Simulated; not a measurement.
## Single-point calculation, with input and output: SiC

System: SiC (P6₃/mmc, 4 atoms in the cell).
Method: DFT, LDA, plane waves, PAW, no spin polarisation.

The structure was built on a prototype by a generator. The geometry comes from this level: r2SCAN. It belongs to a series of runs on one base structure; here: drawn settings. Figures and captions count atoms from 1; the log counts them from 0 in places.

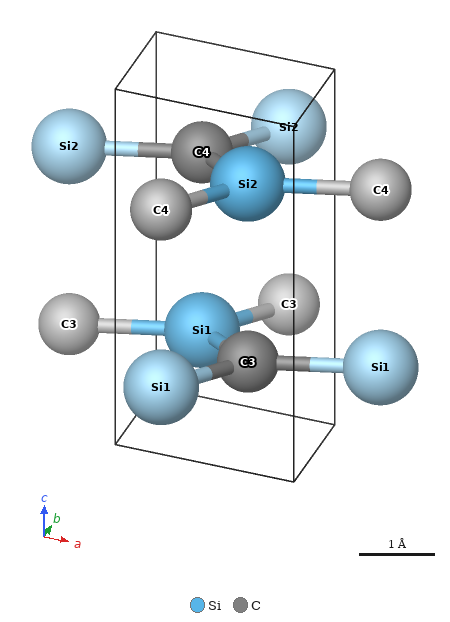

*The structure as given in the input (ball-and-stick view of the cell of the calculation, seen slightly off an axis; neighbours outside the cell are drawn fainter; atoms are numbered from 1 in the order of the input). An atom can appear more than once, as a periodic image.*

Near neighbours in the periodic cell (some may lie outside the picture): Si has 3 C at 1.81 Å; C has 3 Si at 1.81 Å.

Results in brief:

| quantity | value |
| --- | --- |
| outcome | converged |
| space group (tolerance 0.01 Å) | P6₃/mmc (194) |
| electrons treated | 16 |
| free energy | −1702.5583 eV |
| Fermi energy | 11.171 eV |
| band gap | none (metallic) |
| hardware | 4 threads of Arm Neoverse V1, 24 GiB of memory available, shared host |
| wall time | 0.7 s (CPU time 2.1 s) |
| peak memory | 0.28 GiB |

Remarks:

Settings chosen away from the usual ones: drawn settings. Warnings of the run: the optical spectrum is taken on partly filled bands.

Input file:
```yaml
crystal:
  lattice:
    - [3.1373352533, 0.0, 0.0]
    - [-1.5686676266, 2.7170120295, 0.0]
    - [0.0, 0.0, 4.9327190645]
  atoms:
    - { symbol: Si, position: [0.3333333333, 0.6666666667, 0.25] }
    - { symbol: Si, position: [0.6666666667, 0.3333333333, 0.75] }
    - { symbol: C, position: [0.6666666667, 0.3333333333, 0.25] }
    - { symbol: C, position: [0.3333333333, 0.6666666667, 0.75] }
kpoints:
  mp_grid: { grid: [6, 6, 4] }
hamiltonian:
  xc: lda
scf:
  occupations: { method: fermi_dirac, width: 0.02 }
output:
  optics:
    e_range: [0, 30]
    de: 0.2
    sigma: 0.05
    scissors: 0
    scheme: fermi_dirac
    drude_damping: 0.02
    bands: scf
    kdotp_interpolation: "off"
```

Run as:
```bash
dft run input.yaml --threads 4 --pin off --max-ram 3686MiB --backend cpu --events-out ev --progress --plain --runs-dir out
```

Log:
```
Engine: dft, aarch64-unknown-linux-gnu
Pseudopotentials: kind: paw
Pseudopotential: Si, paw, valence charge 4, recommended cutoff 420 eV (normal), Si.paw
Pseudopotential: C, paw, valence charge 4, recommended cutoff 420 eV (normal), C.paw
Functional definition: SPW92
  exchange = slater_x
  correlation = pw_c
Crystal: 4 atoms, lattice volume = 42.047 Å³
Basis set: ecut = 420 eV, 833 PW (Γ)
Bands: 12, of which v1, the nominal top of the filled ones, is band 8 counted from 1 (7 counted from 0)
Symmetry: 24 space group operations
Space group: P63/mmc (ITA 194), of the structure as read, at distance tolerance 3.5e-5 Å
k-points: 21 of 144
Non-local potential: Si, projectors of the file, l = 0: 2, l = 1: 2, l = 2: 2
Non-local potential: C, projectors of the file, l = 0: 2, l = 1: 2, l = 2: 1
PAW form: soft (Blöchl's): semilocal exchange-correlation on the pseudo side does not see the compensation charge
PAW frozen core: Si, regenerated for the run's functional, and the local potential with it (the file was generated under x = pbe(κ = 0.804, μ = 0.2195149727645171), c = pbe(β = 0.06672455060314922))
PAW frozen core: C, regenerated for the run's functional, and the local potential with it (the file was generated under x = pbe(κ = 0.804, μ = 0.2195149727645171), c = pbe(β = 0.06672455060314922))
PAW one-centre angular grid: Si, 110 points (default); XC on 64 Gauss nodes
PAW one-centre angular grid: C, 110 points (default); XC on 64 Gauss nodes
Initial density: superposition of atomic densities (neutral atoms: chi_scale 0, normalization atom), corrected by the library's trained network
Initial wavefunctions: pseudopotential atomic-orbital guess
Functional: x = slater, c = lda
SCF iter   1: F=—  HF=-1702.559245 eV  |F-HF|=—  |Δ(HF+E_count)|=         —  Δρ=4.88e-3  dr2=4.88e-3  ethr=1.77e-3  ⟨swp⟩=6.0  Hψ=1743  notcnv=0
preconditioner: auto → none  [insulator: Δε(μ)=0.184 eV  Ē_g=11.310 eV  σ=0.020 eV  W_gap=0.67  n_scr=8 (ndim 8)  ℏωp=22.9 eV  f_vac=0.000  D(μ)=0.46/eV (n_scr^D=2)  ε∞_Penn≈5.1]
SCF iter   2: F=—  HF=-1702.558427 eV  |F-HF|=—  |Δ(HF+E_count)|=   8.18e-4  Δρ=2.27e-3  dr2=8.44e-4  ethr=3.05e-5  ⟨swp⟩=2.2  Hψ=510  notcnv=0
SCF iter   3: F=—  HF=-1702.558277 eV  |F-HF|=—  |Δ(HF+E_count)|=   1.50e-4  Δρ=2.99e-4  dr2=3.37e-5  ethr=5.27e-6  ⟨swp⟩=2.0  Hψ=416  notcnv=0
SCF iter   4: F=—  HF=-1702.558271 eV  |F-HF|=—  |Δ(HF+E_count)|=   5.95e-6  Δρ=5.77e-5  dr2=7.86e-7  ethr=2.10e-7  ⟨swp⟩=2.5  Hψ=423  notcnv=0
SCF iter   5: F=—  HF=-1702.558271 eV  |F-HF|=—  |Δ(HF+E_count)|=   1.29e-7  Δρ=9.29e-6  dr2=3.79e-8  ethr=4.91e-9  ⟨swp⟩=2.5  Hψ=437  notcnv=0
SCF iter   6: F=—  HF=-1702.558271 eV  |F-HF|=—  |Δ(HF+E_count)|=   1.16e-8  Δρ=2.68e-6  dr2=2.73e-9  ethr=2.37e-10  ⟨swp⟩=2.7  Hψ=427  notcnv=0
SCF iter   7: F=-1702.558271 eV  HF=-1702.558271 eV  |F-HF|=4.55e-13  |Δ(HF+E_count)|=  8.70e-10  Δρ=4.76e-8  dr2=4.60e-13  ethr=1.00e-12  ⟨swp⟩=1.9  Hψ=880  notcnv=0
SCF 1 converged in 7 iterations: F = -1702.558271 eV  dr2 = 4.60e-13
  greatest PAW one-centre occupation: 0.644 electrons in one spin orbital (limit 2), on the C atom at site 3 (counted from 0), in its partial waves of l = 0
```

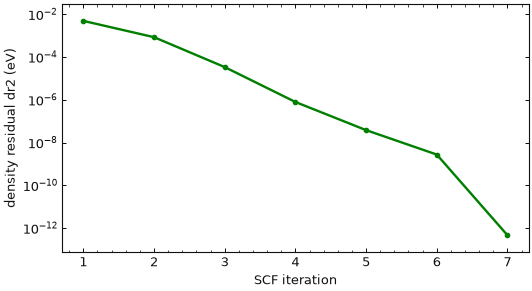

*Convergence of the self-consistent field: density residual dr2 against the SCF iteration.*

The residual falls at every step.

```
SCF converged after 7 iterations
Free energy (F): -1702.558271 eV
Harris-Foulkes:  -1702.558271 eV  (|F-HF|=4.55e-13)
Internal energy: -1702.557740 eV  (E = F + TS)
E sigma→0 (E₀):  -1702.558005 eV
Entropy (-TS):   -0.000532 eV (-0.133 meV/atom)
Fermi energy:    11.171105 eV
--- Per-component energies (eV) ---
  E_band       = 51.943890
  E_kinetic    = 271.249487
  E_local      = -219.858955  (includes V_loc(G=0)·N_el)
  E_nonlocal   = 107.517037
  E_hartree    = 66.016632
  E_xc         = -209.029288
  E_vxc        = -218.253220  (∫ρ·V_xc dr)
  E_paw        = -1155.689562  (= ΣΔE_a)
  E_vpaw       = -20.743752  (= ΣTr[D̂ρ^β])
  E_aug_tail   = 0.000028  (compensation charges beyond the density's cutoff)
  E_ewald      = -563.057445
  E_core_change = 0.294326  (= ΣΔE_core)
  E_smearing   = -0.000532  (= −TS)
  E_closure    = 0.000000  (closes the sum)
  Σ components = -1702.558271   (vs F -1702.558271, Δ=0.00e0)
--- Band table (eV; the first three rows and the last of 21) ---
  k-point 0: bands = ["-6.2154", "-2.7146", "1.6996", "6.9662", "6.9662", "8.2194", "8.2194", "11.3817", "12.9052", "15.0419", "15.2011", "15.2011"]
  k-point 1: bands = ["-5.9010", "-3.6406", "3.1813", "7.1298", "7.1298", "8.0145", "8.0145", "9.3730", "13.2251", "15.3101", "15.3101", "15.6655"]
  k-point 2: bands = ["-4.9884", "-4.9884", "6.1269", "6.1269", "7.5514", "7.5514", "7.5514", "7.5514", "14.1830", "14.1830", "15.8030", "15.8030"]
  k-point 20: bands = ["-1.3817", "-1.3817", "1.0893", "1.0893", "3.1556", "3.1556", "9.1254", "9.1254", "12.7107", "12.7107", "16.1410", "16.1410"]
```
